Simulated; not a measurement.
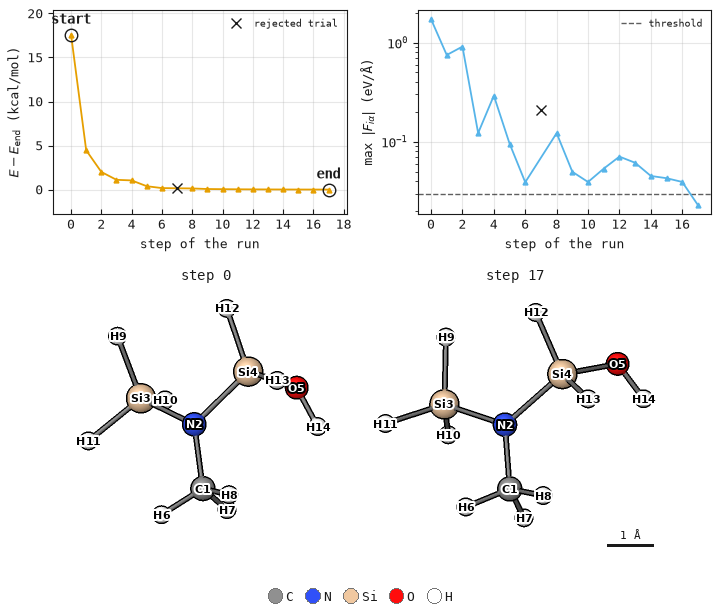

First and last geometry of a relaxation of CH$_{9}$NOSi$_{2}$ (coarse preliminary run), with the history of the run. A ball-and-stick model, seen at a tilt.

The start comes from a force field.

All numbers below come from RKS PBE-D4/def2-SVP.

The input:
```yaml
crystal:
  periodic: [false, false, false]
  atoms:
    - {symbol: C, position_ang: [-1.466600, 0.035800, 0.696700]}
    - {symbol: N, position_ang: [-0.372100, -0.081600, -0.248400]}
    - {symbol: Si, position_ang: [0.435800, -1.577900, -0.488600]}
    - {symbol: Si, position_ang: [0.706000, 1.137400, -0.641300]}
    - {symbol: O, position_ang: [1.529900, 1.457900, 0.747400]}
    - {symbol: H, position_ang: [-2.250200, -0.731500, 0.614600]}
    - {symbol: H, position_ang: [-1.124700, 0.065100, 1.711500]}
    - {symbol: H, position_ang: [-1.986700, 0.953900, 0.506500]}
    - {symbol: H, position_ang: [1.004200, -1.690100, -1.896900]}
    - {symbol: H, position_ang: [1.450700, -1.776200, 0.554000]}
    - {symbol: H, position_ang: [-0.553600, -2.688000, -0.310600]}
    - {symbol: H, position_ang: [1.640600, 0.819300, -1.747800]}
    - {symbol: H, position_ang: [-0.080100, 2.280500, -0.979500]}
    - {symbol: H, position_ang: [0.992900, 1.809400, 1.489900]}
basis:
  gaussian: {orbitals: def2-SVP}
hamiltonian: {xc: pbe, dispersion: d4}
relax: {f_tol: 0.03, max_steps: 200}
```

Command:
```bash
dft run in.yaml --threads 4 --pin off --events-out ev --progress --plain --max-ram 10444MiB
```

Q: Did the run converge, and what did it change?

A: It converged. Over 16 accepted moves (17 points after the start) the energy falls by 17.6 kcal/mol. Largest force component: 1.7 eV/Å at the start, 0.023 eV/Å at the end. The line search rejected the trial step at point 7 of the run, counted from 0. The largest move after the best rigid fit is that of H10, 0.97 Å. Largest moves by element: H 0.97 Å, O 0.62 Å, Si 0.23 Å, N 0.20 Å, C 0.07 Å. Some distances before and after: Si3–Si4 2.733 → 3.085 Å, Si4–H13 1.428 → 1.509 Å, N2–Si4 1.674 → 1.753 Å, N2–Si3 1.717 → 1.763 Å. Among the angles between lasting bonds that change: Si3–N2–Si4 107.4° → 122.6°, N2–Si4–O5 105.4° → 116.1°, O5–Si4–H12 110.8° → 103.3°. Among other motions, groups turn about N2–Si3 by about 30°.

| step | E − E(0), kcal/mol | largest force component, eV/Å | note |
| --- | --- | --- | --- |
| 0 | 0.00 | 1.7242 |  |
| 1 | -13.13 | 0.7505 |  |
| 2 | -15.59 | 0.9134 |  |
| 3 | -16.48 | 0.1224 |  |
| 4 | -16.55 | 0.2919 |  |
| 5 | -17.21 | 0.0960 |  |
| 6 | -17.42 | 0.0390 |  |
| 7 | -17.37 | 0.2084 | rejected |
| 8 | -17.46 | 0.1221 |  |
| 9 | -17.52 | 0.0498 |  |
| 10 | -17.54 | 0.0392 |  |
| 11 | -17.56 | 0.0535 |  |
| 12 | -17.57 | 0.0708 |  |
| 13 | -17.57 | 0.0613 |  |
| 14 | -17.58 | 0.0452 |  |
| 15 | -17.58 | 0.0429 |  |
| 16 | -17.58 | 0.0393 |  |
| 17 | -17.59 | 0.0230 |  |

Timing: the run behind this (14 atoms in its input) took 29 s (wall time) on 4 threads of Arm Neoverse V1. The host was shared, and the program was a development build.
